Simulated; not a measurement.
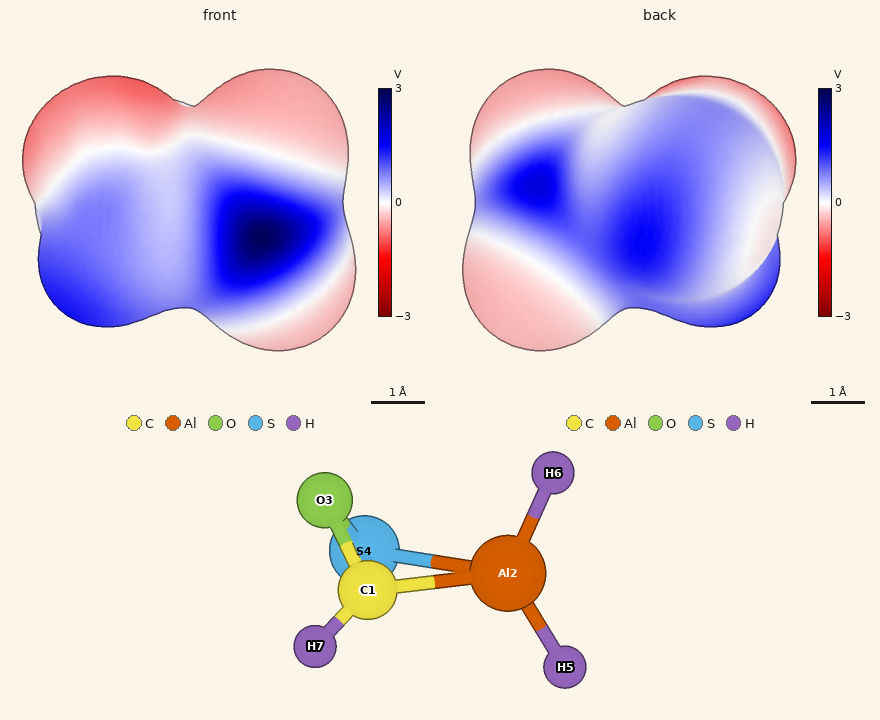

Figure 1: CH₃AlOS. The molecular electrostatic potential painted on the density surface at 0.002 e/bohr³, seen from the front and from behind; the colour scale runs from red (negative) to blue (positive). The bare structure is drawn below in the same view.

Geometry: PBE0-D4/def2-TZVP.

Level of theory: RKS PBE0-D4/def2-TZVPP.

```xyz
7

C     0.8581   -0.0848   -0.3661
Al   -0.9160    0.7149   -0.0133
O     1.3518   -0.5148    0.8808
S     0.0521   -1.5191    0.4267
H    -1.9637    0.6246   -1.1993
H    -1.0773    1.5319    1.3271
H     1.4981   -0.3725   -1.2005
```

Describe the electrostatic potential map.

Answer. The most negative region (about −0.9 V) lies over O3, the most positive (about +2.6 V) over Al2.

Time and hardware: the PBE0-D4/def2-TZVPP run behind this (7 atoms in its input) needed 3 s on 2 threads of Arm Neoverse V2. The host was shared, so the time is rough. The program was a development build.
